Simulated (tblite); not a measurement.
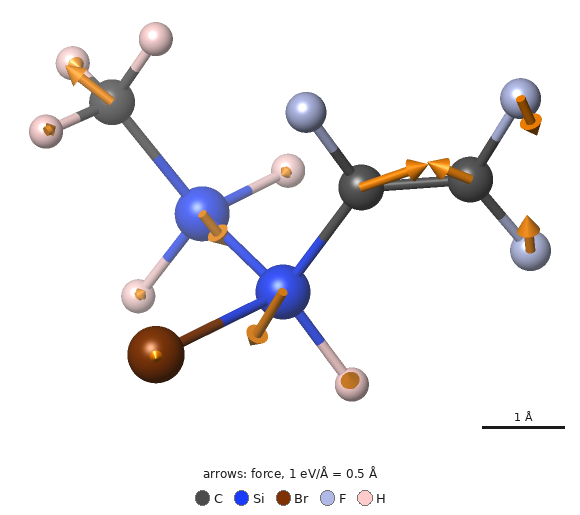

Starting geometry of C3H6BrF3Si2 with the computed forces as orange arrows. A ball-and-stick model, seen at a tilt.

The calculation used GFN2-xTB geometry optimisation, gas phase in tblite. 

Q: What follows when this structure is relaxed?

A: It isn't relaxed: the largest force vector, on a Si atom, is 2.31 eV/Å. The final displacements have little in common with the starting forces (cosine between the two patterns 0.14). The largest moves after the best rigid fit, 1.55 Å, are those of F atoms. Largest moves by element: F 1.55 Å, C 0.48 Å, H 0.47 Å, Br 0.42 Å, Si 0.38 Å. Near-neighbour distances that change, for instance: C–Si 1.819 → 1.905 Å, C–Si 1.845 → 1.896 Å, Br–Si 2.209 → 2.239 Å, C–F 1.351 → 1.325 Å. Bond angles that change, for instance: Si–Si–H 109.4° → 125.3°, F–C–F 119.1° → 110.4°, C–C–F 119.2° → 127.9°. Among other motions, groups turn about C–Si by about 55°. The energy falls by 8.48 kcal/mol in 127 geometry steps.

Timing: the GFN2-xTB geometry optimisation behind this (15 atoms in its input) took 2.2 s of wall time on one thread of Arm Neoverse N1, with a peak memory of 0.18 GiB. The host was shared with other jobs, which can slow a run.
